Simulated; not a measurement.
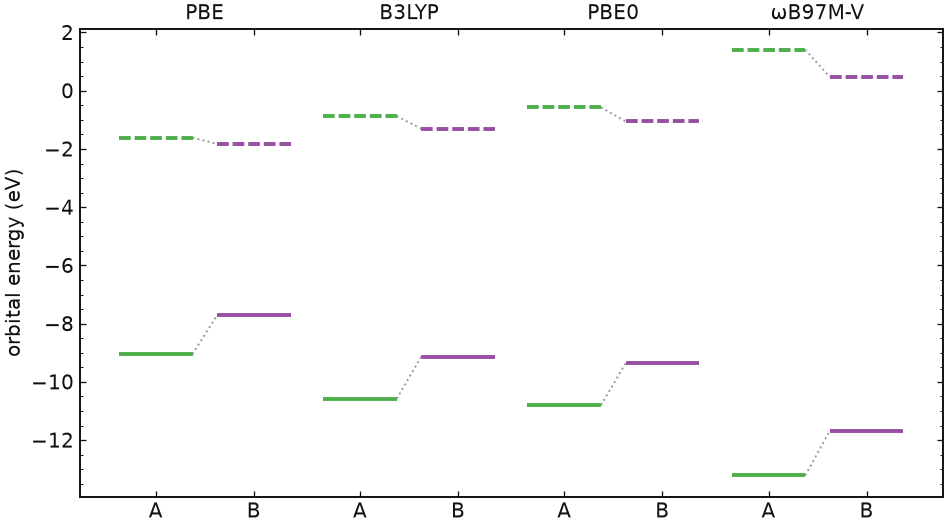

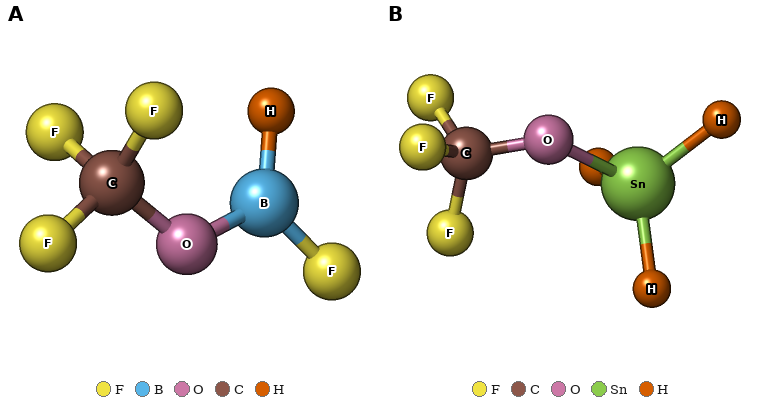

One change: A, CHBF₄O (SMILES FBOC(F)(F)F), becomes B, CH₃F₃OSn (SMILES FC(F)(F)[O][SnH3]). BHF (bound through B) on O is replaced by SnH₃. HOMO (solid) and LUMO (dashed) computed in def2-TZVPP at PBE0-D4/def2-TZVP geometries, both minima by their frequencies, gas phase. Empty levels above zero depend strongly on the basis.

**What does the change do to HOMO and LUMO?**

PBE: the HOMO rises by 1.33 eV, the LUMO falls by 0.22 eV, and the separation goes from 7.44 to 5.89 eV. B3LYP: the HOMO rises by 1.45 eV, the LUMO falls by 0.44 eV, and the separation goes from 9.71 to 7.82 eV. PBE0: the HOMO rises by 1.43 eV, the LUMO falls by 0.48 eV, and the separation goes from 10.22 to 8.31 eV. ωB97M-V: the HOMO rises by 1.53 eV, the LUMO falls by 0.93 eV, and the separation goes from 14.62 to 12.16 eV.

**Do the functionals agree on the effect?**

They agree on the direction for both levels; the HOMO shift lies between 1.33 and 1.53 eV and the LUMO shift between −0.93 and −0.22 eV, while the separations themselves differ by up to 7.2 eV between functionals.

Known limits of this run: core potentials past krypton; spin-orbit coupling is left out, and with Sn it can shift these values; one conformer of each flexible molecule.
